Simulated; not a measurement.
## Run report: Cs7Ca8SiF23, single-point calculation

Cs7Ca8SiF23 (defect cell, 39 atoms in the cell), computed with DFT, HSE06, PAW, plane waves (unnamed code).

Figures and captions count atoms from 1; the log counts them from 0 in places.

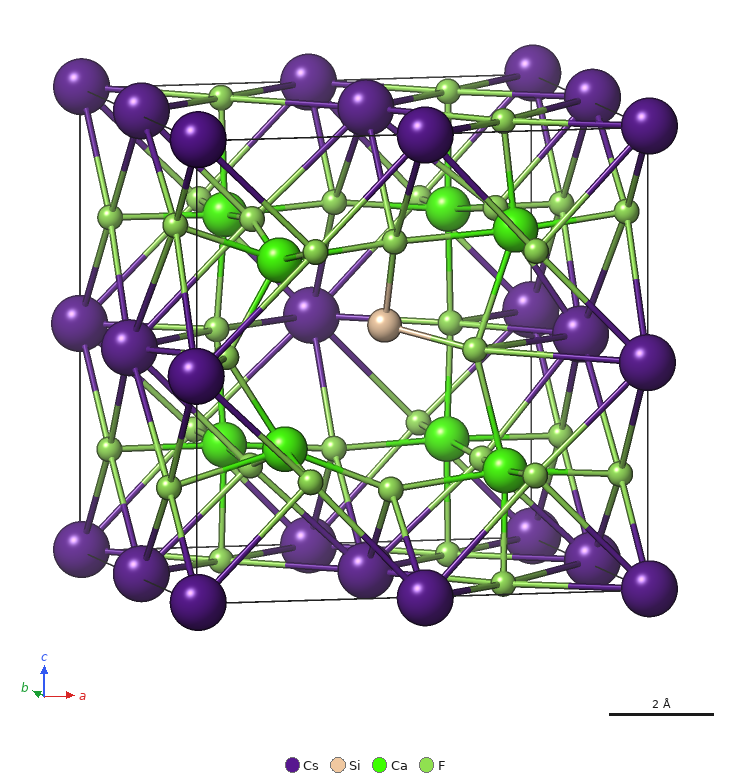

Figure 1. The input geometry (ball-and-stick view of the cell of the calculation, seen slightly off an axis).

## The input
```yaml
crystal:
  lattice:
    - [8.988828, 0.000000, 0.000000]
    - [0.000000, 8.988828, 0.000000]
    - [0.000000, 0.000000, 8.988828]
  atoms:
    - { symbol: Cs, position: [0.001193, 0.991420, 0.003827] }
    - { symbol: Cs, position: [0.993325, 0.978218, 0.494153] }
    - { symbol: Cs, position: [0.008681, 0.508119, 0.006619] }
    - { symbol: Cs, position: [0.986746, 0.525893, 0.493535] }
    - { symbol: Cs, position: [0.505080, 0.994506, 0.998651] }
    - { symbol: Cs, position: [0.505403, 0.970296, 0.497557] }
    - { symbol: Cs, position: [0.507629, 0.512747, 0.998158] }
    - { symbol: Si, position: [0.516044, 0.384580, 0.542698] }
    - { symbol: Ca, position: [0.262854, 0.260479, 0.296554] }
    - { symbol: Ca, position: [0.248724, 0.253787, 0.705949] }
    - { symbol: Ca, position: [0.254740, 0.750222, 0.250497] }
    - { symbol: Ca, position: [0.255750, 0.747351, 0.748501] }
    - { symbol: Ca, position: [0.748286, 0.250810, 0.237129] }
    - { symbol: Ca, position: [0.771890, 0.252883, 0.756456] }
    - { symbol: Ca, position: [0.747016, 0.746252, 0.248641] }
    - { symbol: Ca, position: [0.749138, 0.742922, 0.746121] }
    - { symbol: F, position: [0.130525, 0.251188, 0.500451] }
    - { symbol: F, position: [0.249886, 0.756751, 0.999429] }
    - { symbol: F, position: [0.239681, 0.757766, 0.499651] }
    - { symbol: F, position: [0.741423, 0.238638, 0.994037] }
    - { symbol: F, position: [0.683340, 0.256668, 0.499377] }
    - { symbol: F, position: [0.752762, 0.757125, 0.998204] }
    - { symbol: F, position: [0.759508, 0.761341, 0.497140] }
    - { symbol: F, position: [0.002921, 0.249058, 0.222432] }
    - { symbol: F, position: [0.015419, 0.242482, 0.789587] }
    - { symbol: F, position: [0.001172, 0.752701, 0.247773] }
    - { symbol: F, position: [0.003947, 0.756768, 0.748136] }
    - { symbol: F, position: [0.495147, 0.251037, 0.203600] }
    - { symbol: F, position: [0.511024, 0.281458, 0.735065] }
    - { symbol: F, position: [0.501016, 0.761270, 0.233269] }
    - { symbol: F, position: [0.502481, 0.764884, 0.765460] }
    - { symbol: F, position: [0.254923, 0.009046, 0.254075] }
    - { symbol: F, position: [0.265993, 0.009961, 0.751052] }
    - { symbol: F, position: [0.247682, 0.499356, 0.234361] }
    - { symbol: F, position: [0.250100, 0.493533, 0.767513] }
    - { symbol: F, position: [0.750609, 0.001397, 0.254710] }
    - { symbol: F, position: [0.753135, 0.004024, 0.739662] }
    - { symbol: F, position: [0.760613, 0.497828, 0.234466] }
    - { symbol: F, position: [0.790823, 0.497891, 0.775010] }
  symmetry: { detect: false }
kpoints:
  mp_grid: { grid: [1, 1, 1], shift: [0.25, 0.25, 0.25] }
hamiltonian:
  xc: hse06
scf:
  occupations: { method: fermi_dirac, width: 0.01 }
output:
  forces: true
  eigenvalues: true
  populations: true
  eigenstates: { kpoints: [[0.25, 0.25, 0.25]], e_range: [-6.0, 6.0], localisation: true }
```

Command:
```bash
dft run in.yaml --threads 8 --pin off --max-ram 13300MiB --runs-dir r --events-out ev --progress --plain
```

## The program's output
```
Pseudopotentials: kind: paw
Functional definition: HSE06
  parameter a = 0.25
  parameter omega = 0.11/bohr
  exchange = pbe_x - a*pbe_x_sr(omega) + a*exact_x_sr(omega)
  correlation = pbe_c
Crystal: 39 atoms, lattice volume = 726.289 Å³
Basis set: ecut = 420 eV, 14147 PW (Γ), exchange–correlation on 128×128×128 points (8 copies of the dense FFT grid, shifted against one another)
Bands: 193, of which v1, the nominal top of the filled ones, is band 154 counted from 1 (153 counted from 0)
Symmetry: 1 space group operations
k-points: 1
Non-local potential: Cs, projectors of the file, l = 0: 3, l = 1: 2, l = 2: 2, l = 3: 2
Non-local potential: Si, projectors of the file, l = 0: 2, l = 1: 2, l = 2: 2
Non-local potential: Ca, projectors of the file, l = 0: 3, l = 1: 2, l = 2: 2
Non-local potential: F, projectors of the file, l = 0: 2, l = 1: 2, l = 2: 1
PAW form: soft (Blöchl's): semilocal exchange-correlation on the pseudo side does not see the compensation charge
PAW frozen core: Cs, regenerated for the run's functional, and the local potential with it (the file was generated under x = pbe(κ = 0.804, μ = 0.2195149727645171), c = pbe(β = 0.06672455060314922))
PAW frozen core: Si, regenerated for the run's functional, and the local potential with it (the file was generated under x = pbe(κ = 0.804, μ = 0.2195149727645171), c = pbe(β = 0.06672455060314922))
PAW frozen core: Ca, regenerated for the run's functional, and the local potential with it (the file was generated under x = pbe(κ = 0.804, μ = 0.2195149727645171), c = pbe(β = 0.06672455060314922))
PAW frozen core: F, regenerated for the run's functional, and the local potential with it (the file was generated under x = pbe(κ = 0.804, μ = 0.2195149727645171), c = pbe(β = 0.06672455060314922))
PAW one-centre angular grid: Cs, 194 points (default); XC on 96 Gauss nodes
PAW one-centre angular grid: Si, 110 points (default); XC on 64 Gauss nodes
PAW one-centre angular grid: Ca, 110 points (default); XC on 64 Gauss nodes
PAW one-centre angular grid: F, 110 points (default); XC on 64 Gauss nodes
Initial density: superposition of atomic densities (neutral atoms: chi_scale 0, normalization atom), corrected by the library's trained network
Initial wavefunctions: pseudopotential atomic-orbital guess
Functional: x = pbe(κ = 0.804, μ = 0.2195149727645171), c = pbe(β = 0.06672455060314922), warm-up for x = pbe(κ = 0.804, μ = 0.2195149727645171) + 0.25 (exact − pbe) at short range (hse, ω = 0.20786987370883472 Å⁻¹), c = pbe(β = 0.06672455060314922); HSE06 as pw.x's `hse` composes it (authors' and Libxc's form: `xc: wpbeh`)
SCF iter   1: F=—  HF=-73521.437730 eV  |F-HF|=—  |Δ(HF+E_count)|=         —  Δρ=4.54e-3  dr2=5.84e-1  ethr=1.77e-3  ⟨swp⟩=16.0  Hψ=1193  notcnv=0
preconditioner: auto → none  [insulator: Δε(μ)=1.648 eV  Ē_g=16.206 eV  σ=0.010 eV  W_gap=1.00  n_scr=170 (ndim 8)  ℏωp=23.3 eV  f_vac=0.064  D(μ)=0.00/eV (n_scr^D=0)]
SCF iter   2: F=—  HF=-73521.246106 eV  |F-HF|=—  |Δ(HF+E_count)|=   1.92e-1  Δρ=3.41e-3  dr2=8.49e-2  ethr=1.89e-4  ⟨swp⟩=11.0  Hψ=633  notcnv=0
SCF iter   3: F=—  HF=-73521.231540 eV  |F-HF|=—  |Δ(HF+E_count)|=   1.46e-2  Δρ=1.22e-3  dr2=1.14e-2  ethr=2.76e-5  ⟨swp⟩=9.0  Hψ=597  notcnv=0
SCF iter   4: F=—  HF=-73521.231906 eV  |F-HF|=—  |Δ(HF+E_count)|=   3.67e-4  Δρ=7.57e-4  dr2=3.31e-3  ethr=3.70e-6  ⟨swp⟩=9.0  Hψ=616  notcnv=0
iter 5 solved again at ethr=5.11e-8 eV; its pass at ethr=1.07e-6 eV (dr2=1.57e-4 eV) is discarded
SCF iter   5: F=-73521.231768 eV  HF=-73521.231723 eV  |F-HF|=4.49e-5  |Δ(HF+E_count)|=   1.83e-4  Δρ=1.81e-4  dr2=1.51e-4  ethr=5.11e-8  ⟨swp⟩=3.0  Hψ=924  notcnv=0
SCF 1 stopped early in 5 iterations: F = -73521.231768 eV  dr2 = 1.51e-4
  greatest PAW one-centre occupation: 0.995 electrons in one spin orbital (limit 2), on the Ca atom at site 14 (counted from 0), in its partial waves of l = 0
Initial density: handed on by an earlier stage of this run
Initial wavefunctions: those handed on with the density
Functional: x = pbe(κ = 0.804, μ = 0.2195149727645171) + 0.25 (exact − pbe) at short range (hse, ω = 0.20786987370883472 Å⁻¹), c = pbe(β = 0.06672455060314922); HSE06 as pw.x's `hse` composes it (authors' and Libxc's form: `xc: wpbeh`)
Exchange kernel: α = 0.2500, screened, ω = 0.2079 Å⁻¹, Wigner–Seitz truncation, v(0) = 849.2312 eV·Å³, q-mesh 1×1×1, nearest image of the exchange supercell L = 8.99 Å, pair-density grid 45×45×45, without the augmentation charges, whose exchange is taken in its separable form (sized by the pseudopotential files, 64×64×64 at the most)
Frozen-core exchange: fock
SCF iter   1: F=—  HF=-73559.246567 eV  |F-HF|=—  |Δ(HF+E_count)|=         —  Δρ=8.39e-3  dr2=6.60e-1  ethr=4.89e-7  ⟨swp⟩=15.0  Hψ=1310  notcnv=0
preconditioner: auto → none  [insulator: Δε(μ)=2.342 eV  Ē_g=12.870 eV  σ=0.010 eV  W_gap=1.00  n_scr=170 (ndim 8)  ℏωp=18.7 eV  f_vac=0.064  D(μ)=0.00/eV (n_scr^D=0)]
SCF iter   2: F=—  HF=-73559.057006 eV  |F-HF|=—  |Δ(HF+E_count)|=   1.90e-1  Δρ=6.26e-3  dr2=1.00e-1  ethr=4.89e-7  ⟨swp⟩=11.0  Hψ=989  notcnv=0
SCF iter   3: F=—  HF=-73559.129697 eV  |F-HF|=—  |Δ(HF+E_count)|=   7.27e-2  Δρ=2.22e-3  dr2=2.23e-2  ethr=4.89e-7  ⟨swp⟩=8.0  Hψ=898  notcnv=0
SCF iter   4: F=—  HF=-73559.121534 eV  |F-HF|=—  |Δ(HF+E_count)|=   8.16e-3  Δρ=9.54e-4  dr2=4.06e-3  ethr=4.89e-7  ⟨swp⟩=6.0  Hψ=644  notcnv=0
SCF iter   5: F=—  HF=-73559.120198 eV  |F-HF|=—  |Δ(HF+E_count)|=   1.34e-3  Δρ=5.45e-5  dr2=6.49e-4  ethr=4.89e-7  ⟨swp⟩=4.0  Hψ=523  notcnv=0
SCF iter   6: F=—  HF=-73559.126738 eV  |F-HF|=—  |Δ(HF+E_count)|=   6.54e-3  Δρ=6.68e-4  dr2=2.15e-3  ethr=5.82e-9  ⟨swp⟩=8.0  Hψ=899  notcnv=0
SCF iter   7: F=-73559.126009 eV  HF=-73559.126032 eV  |F-HF|=2.33e-5  |Δ(HF+E_count)|=   7.05e-4  Δρ=2.52e-5  dr2=1.38e-5  ethr=5.82e-9  ⟨swp⟩=5.0  Hψ=738  notcnv=0
SCF 2 stopped early in 7 iterations: F = -73559.126009 eV  dr2 = 1.38e-5
  Residual-converged pass: ⟨swp⟩=3.0  Hψ=481  notcnv=0  max |occ|·‖R‖ = 5.0e-6 eV (tolerance 6.7e-6 eV)  dr2=1.38e-5  dr2_onsite=2.49e-7  max |Δocc| = 0.0e0
  greatest PAW one-centre occupation: 0.996 electrons in one spin orbital (limit 2), on the Ca atom at site 14 (counted from 0), in its partial waves of l = 0
hybrid outer 1: dexx = +1.161e-1 eV, tail = 1.66e-4 eV
SCF iter   1: F=—  HF=-73559.125742 eV  |F-HF|=—  |Δ(HF+E_count)|=         —  Δρ=8.79e-5  dr2=3.48e-5  ethr=2.69e-7  ⟨swp⟩=10.0  Hψ=645  notcnv=0
preconditioner: auto → none  [insulator: Δε(μ)=2.376 eV  Ē_g=12.665 eV  σ=0.010 eV  W_gap=1.00  n_scr=170 (ndim 8)  ℏωp=18.7 eV  f_vac=0.071  D(μ)=0.00/eV (n_scr^D=0)]
SCF iter   2: F=—  HF=-73559.125731 eV  |F-HF|=—  |Δ(HF+E_count)|=   1.07e-5  Δρ=1.55e-5  dr2=7.01e-7  ethr=1.10e-8  ⟨swp⟩=3.0  Hψ=433  notcnv=0
SCF iter   3: F=—  HF=-73559.125734 eV  |F-HF|=—  |Δ(HF+E_count)|=   3.06e-6  Δρ=1.24e-5  dr2=6.83e-7  ethr=1.35e-10  ⟨swp⟩=8.0  Hψ=739  notcnv=0
SCF iter   4: F=—  HF=-73559.125734 eV  |F-HF|=—  |Δ(HF+E_count)|=   1.99e-7  Δρ=1.45e-6  dr2=1.92e-8  ethr=1.35e-10  ⟨swp⟩=4.0  Hψ=464  notcnv=0
SCF iter   5: F=-73559.125734 eV  HF=-73559.125734 eV  |F-HF|=4.22e-10  |Δ(HF+E_count)|=   5.21e-9  Δρ=3.68e-7  dr2=5.10e-9  ethr=5.12e-12  ⟨swp⟩=4.0  Hψ=435  notcnv=0
SCF 3 converged in 5 iterations: F = -73559.125734 eV  dr2 = 5.10e-9
  Residual-converged pass: ⟨swp⟩=3.0  Hψ=349  notcnv=0  max |occ|·‖R‖ = 1.9e-6 eV (tolerance 2.0e-6 eV)  dr2=5.09e-9  dr2_onsite=4.14e-11  max |Δocc| = 0.0e0
```

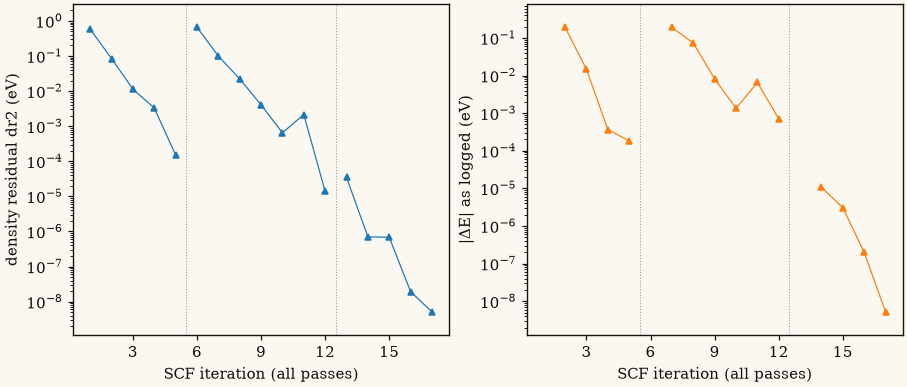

Figure 2. Convergence of the self-consistent field: density residual dr2 and size of the energy change against the SCF iteration. The run starts with a semilocal functional; after that each stretch between dotted lines is one SCF of the hybrid functional between two exact rebuilds of the exchange operator by the outer loop. Early passes are stopped at a loose threshold. The passes take 5, 7 and 5 iterations.

```
hybrid outer 2: dexx = +3.168e-6 eV, tail = 4.97e-8 eV, Δε = 1.71e-3 eV (about 3.02e-5 eV left of the loop's levels), ΔF = 6.30e-3 eV/Å (tail 5.37e-4)
NSCF: frozen V_eff on 1 k-points
hybrid SCF converged: 2 outer / 12 inner (+5 warm-up), last move |dexx| = 3.17e-6 eV, tail = 4.97e-8 eV
Stability not checked: this state was not tested for a lower state beside it, because the functional holds exact exchange (a hybrid, or Hartree-Fock), whose exchange loop this test does not read (fock_operator; see scf.lower_state_search)
Free energy (F): -73559.125734 eV
Harris-Foulkes:  -73559.125734 eV  (|F-HF|=4.22e-10)
Internal energy: -73559.125734 eV  (E = F + TS)
E sigma→0 (E₀):  -73559.125734 eV
Fermi energy:    8.188220 eV
--- Per-component energies (eV) ---
  E_band       = -2647.971753
  E_kinetic    = 8094.386049
  E_local      = -23314.816356  (includes V_loc(G=0)·N_el)
  E_nonlocal   = 2398.549996
  E_hartree    = 8855.874152
  E_xc         = -3393.269091
  E_vxc        = -3732.082299  (∫ρ·V_xc dr)
  E_exx        = -964.798947  (= α·E_x^exact, valence–valence)
  E_paw        = -47385.920659  (= ΣΔE_a)
  E_vpaw       = -1876.209824  (= ΣTr[D̂ρ^β])
  E_aug_tail   = 0.047270  (compensation charges beyond the density's cutoff)
  E_ewald      = -17846.102062
  E_core_change = -3.076075  (= ΣΔE_core)
  E_smearing   = -0.000000  (= −TS)
  E_closure    = -0.000010  (closes the sum)
  Σ components = -73559.125734   (vs F -73559.125734, Δ=0.00e0)
--- Forces (eV/Å), atoms counted from 1 ---
  atom   1  Cs     0.02656673     0.02120804     0.00344264
  atom   2  Cs    -0.01649930     0.05969934     0.00287143
  atom   3  Cs     0.00523764    -0.02326543    -0.01480437
  atom   4  Cs    -0.01048912    -0.05368238     0.01795806
  atom   5  Cs    -0.02906613     0.05738957    -0.02800247
  atom   6  Cs    -0.00554075     0.02758556     0.00869037
  atom   7  Cs    -0.01413019    -0.04568051    -0.00743726
  atom   8  Si     0.02058809    -0.03867331    -0.01456813
  atom   9  Ca     0.00031807     0.00875567    -0.00368575
  atom  10  Ca     0.04060146     0.01313329     0.05711639
  atom  11  Ca     0.00799986    -0.00566056     0.01049983
  atom  12  Ca     0.01339220    -0.00815347    -0.01154880
  atom  13  Ca    -0.01023377    -0.00088780     0.06930615
  atom  14  Ca    -0.03514996    -0.01061987    -0.06738451
  atom  15  Ca    -0.00866882    -0.00539204     0.01877348
  atom  16  Ca    -0.01594095    -0.00409827    -0.01481466
  atom  17  F     -0.00481145    -0.00598381    -0.00235881
  atom  18  F     -0.00337314     0.00819227     0.00021288
  atom  19  F      0.02087174    -0.02774194    -0.00043929
  atom  20  F      0.00886845     0.00072175     0.00098989
  atom  21  F     -0.03696082     0.06521064     0.03204806
  atom  22  F      0.01050049     0.00203857    -0.00671234
  atom  23  F     -0.02522975    -0.02267689     0.00175008
  atom  24  F      0.04439715     0.01303260    -0.01820613
  atom  25  F      0.02729236    -0.00569995     0.01434271
  atom  26  F      0.00722364    -0.00910626    -0.01311833
  atom  27  F      0.00267720     0.00243883     0.01473777
  atom  28  F     -0.02202640    -0.01772560    -0.02437166
  atom  29  F      0.02042976     0.03332664    -0.04252370
  atom  30  F     -0.00609591    -0.02052131     0.01887557
  atom  31  F      0.00008971    -0.02133954    -0.01164639
  atom  32  F      0.01656212     0.01402685    -0.00603651
  atom  33  F     -0.01143903     0.00436751     0.00060846
  atom  34  F     -0.00113366    -0.00721200    -0.00497506
  atom  35  F     -0.00747744    -0.00236484     0.00674166
  atom  36  F     -0.00910715     0.00330765    -0.00862139
  atom  37  F      0.00247751    -0.00684076     0.01275554
  atom  38  F     -0.00307093     0.00529140     0.01630585
  atom  39  F     -0.00004274     0.00349351    -0.00683530
  max |Σ_I F_I| component: 3.93e-4 eV/Å
--- Band table (eV) ---
  k-point 0: bands = ["-37.3103", "-37.2517", "-37.1217", "-37.0361", "-36.9385", "-36.8983", "-36.8570", "-36.8509", "-21.8728", "-21.5660", "-20.6959", "-20.4512", "-20.2831", "-20.2673", "-20.2247", "-20.2129", "-20.1958", "-20.1659", "-20.1332", "-20.0906", "-20.0732", "-20.0118", "-19.9515", "-19.9216", "-19.9091", "-19.8937", "-19.8789", "-19.8161", "-19.7827", "-19.7640", "-19.4410", "-17.0193", "-16.9752", "-16.9330", "-16.9102", "-16.8843", "-16.8713", "-16.8625", "-16.8088", "-16.7763",
      "-16.6715", "-16.6537", "-16.6341", "-16.6032", "-16.5639", "-16.5291", "-16.4901", "-16.4784", "-16.4648", "-16.4570", "-16.4236", "-16.3973", "-16.3656", "-16.2150", "-16.1381", "-16.1203", "-16.0938", "-16.0572", "-16.0276", "-15.9871", "-15.9781", "-15.9597", "-3.9329", "-3.5592", "-3.4119", "-3.3433", "-3.3120", "-3.2571", "-3.2296", "-3.2026", "-3.1685", "-3.1208", "-3.0920", "-3.0671", "-3.0076", "-2.9911", "-2.9701", "-2.9191", "-2.8756", "-2.8480",
      "-2.8358", "-2.8038", "-2.7700", "-2.6928", "-2.0712", "-2.0241", "-1.4263", "-1.2636", "-0.9200", "-0.7710", "-0.7239", "-0.6279", "-0.5968", "-0.5058", "-0.4547", "-0.4331", "-0.3941", "-0.3540", "-0.3304", "-0.3245", "-0.2946", "-0.2568", "-0.1962", "-0.1644", "-0.1107", "-0.0834", "-0.0417", "0.0151", "0.0296", "0.0414", "0.0680", "0.0808", "0.0987", "0.1127", "0.1469", "0.1719", "0.1983", "0.2270", "0.2591", "0.2853",
      "0.2989", "0.3148", "0.3328", "0.3472", "0.3795", "0.3959", "0.4076", "0.4278", "0.4461", "0.4826", "0.5084", "0.5138", "0.5404", "0.5634", "0.5799", "0.5851", "0.6047", "0.6283", "0.6599", "0.6793", "0.6897", "0.6989", "0.7228", "0.7618", "0.7739", "0.8106", "0.8221", "0.8408", "0.8915", "0.9050", "1.0276", "1.0801", "2.5545", "7.0003", "9.3761", "9.5777", "10.0179", "10.8825", "11.1414", "11.4113",
      "11.5875", "11.7278", "11.7862", "11.8364", "11.8831", "11.9272", "11.9739", "12.0136", "12.0813", "12.1396", "12.1521", "12.2291", "12.2764", "12.3217", "12.3458", "12.3751", "12.3913", "12.4291", "12.4625", "12.5278", "12.5725", "12.6087", "12.6339", "12.7063", "12.7464", "12.8455", "12.8581", "12.8812", "12.9488", "12.9813", "13.0106", "13.0612", "13.1732"]
--- Löwdin populations: 39 sites ---
  site symbol       q [e]
     0     Cs      8.0986
     1     Cs      8.0953
     2     Cs      8.0988
     3     Cs      8.0983
     4     Cs      8.0983
     5     Cs      8.1087
     6     Cs      8.1001
     7     Si      4.1027
     8     Ca      8.2845
     9     Ca      8.2537
    10     Ca      8.2392
    11     Ca      8.2393
    12     Ca      8.2396
    13     Ca      8.2418
    14     Ca      8.2432
    15     Ca      8.2483
    16      F      7.7958
    17      F      7.8025
    18      F      7.8024
    19      F      7.7958
    20      F      7.6153
    21      F      7.8010
    22      F      7.8033
    23      F      7.8016
    24      F      7.7991
    25      F      7.8023
    26      F      7.8022
    27      F      7.7990
    28      F      7.6243
    29      F      7.8019
    30      F      7.8030
    31      F      7.8024
    32      F      7.8010
    33      F      7.8024
    34      F      7.7936
    35      F      7.8015
    36      F      7.8011
    37      F      7.7997
    38      F      7.7999
  spilling = 0.007008 (of n_electrons = 308.000000)
```

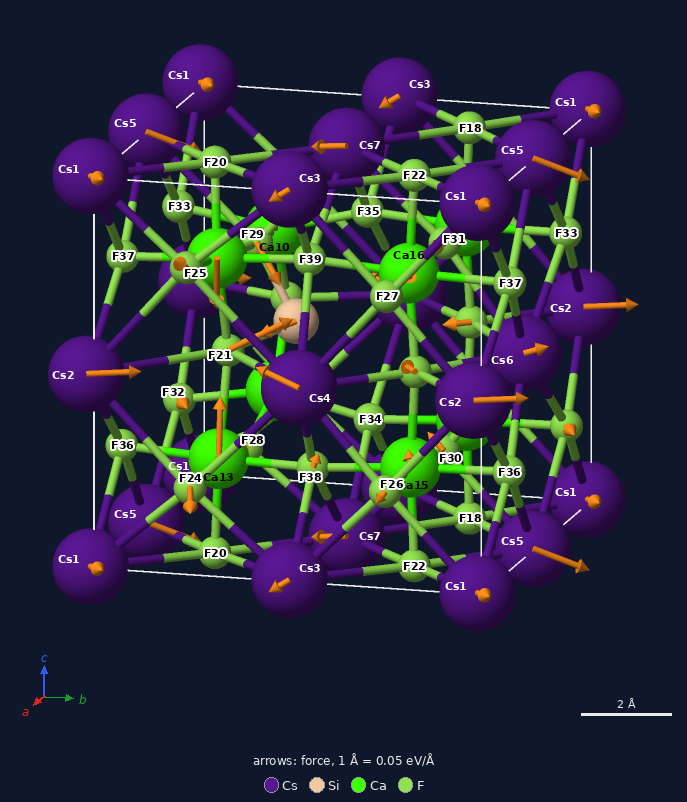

Figure 3. Forces on the atoms as orange arrows (ball-and-stick view of the cell of the calculation, seen slightly off an axis; atoms are numbered from 1 in the order of the input). The largest act on F21 (0.08 eV/Å); Ca14 (0.08 eV/Å); Ca10 (0.07 eV/Å); Cs5 (0.07 eV/Å), among others. 

## Summary

| quantity | value |
| --- | --- |
| outcome | converged |
| electrons treated | 308 |
| free energy | −73559.1257 eV |
| Fermi energy | 8.188 eV |
| largest force (length of the vector) | 0.082 eV/Å |
| hardware | 8 threads of Intel Xeon @ 2.50GHz, 14 GiB of memory available, shared host |
| wall time | 1.8 min (CPU time 13 min) |
| peak memory | 2.9 GiB |

## Notes

The k-point mesh is coarse for a cell of this size, so the results may not be converged.
